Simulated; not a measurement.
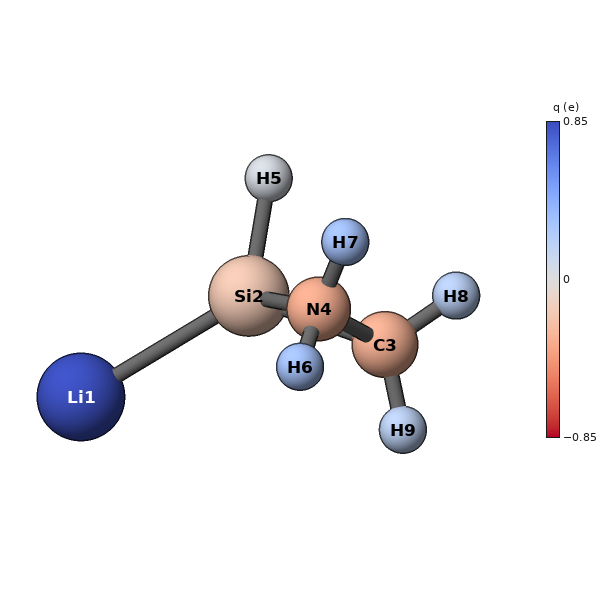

Atoms are coloured by their Mulliken charges. State: charge +1, singlet. The computed structure is the end point of a PBE0-D4/def2-TZVP optimisation. No frequency run is at hand to confirm it as a minimum. Properties computed with RKS PBE0-D4/def2-TZVP.

List the Mulliken charges.

```csv
atom,value (e)
Li1,0.82
Si2,−0.17
C3,−0.31
N4,−0.32
H5,0.03
H6,0.29
H7,0.29
H8,0.19
H9,0.18
```

Mulliken values depend strongly on the basis set and can even reverse the polarity of a bond.

Timing: the PBE0-D4/def2-TZVP run behind this (9 atoms in its input) took 23 s on 2 threads of Arm Neoverse V2. The host was shared with other jobs. The program was a development build.
